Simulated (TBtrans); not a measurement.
# Tunnelling across a vacuum gap: vacuum gap between two Al(100) faces

Runs of vacuum gap between two Al(100) faces, by PBEsol in SIESTA and TBtrans, DZP basis; each point is a run of its own. The atoms stand where they were built, without relaxation. Vacuum is counted from one last atomic plane to the next. Both spins are treated alike. The vertical scale is logarithmic.

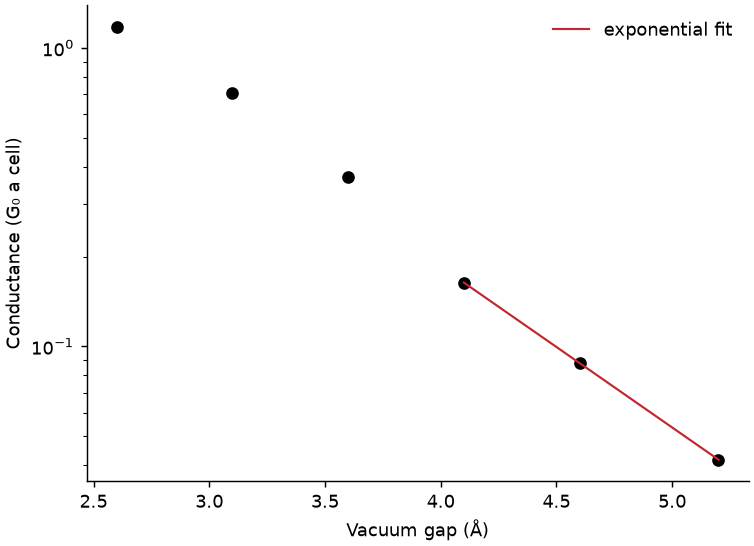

At the wider gaps the conductance falls by a factor e for every 0.81 Å, which is a decay of β = 1.24 per Å.

Values given without a source come from calculations.

Measured cost of this study's runs, whether or not they are used above (TBtrans, transmission, PBEsol, Al, 12 atoms, k-mesh 10×10×2, basis DZP, transverse mesh 18×18): 6 runs, 73 to 75 s each, on 2 MPI ranks of Arm Neoverse V2, shared host.

Each time is that of one step. Some steps read the files of earlier runs, which need not all be listed here.
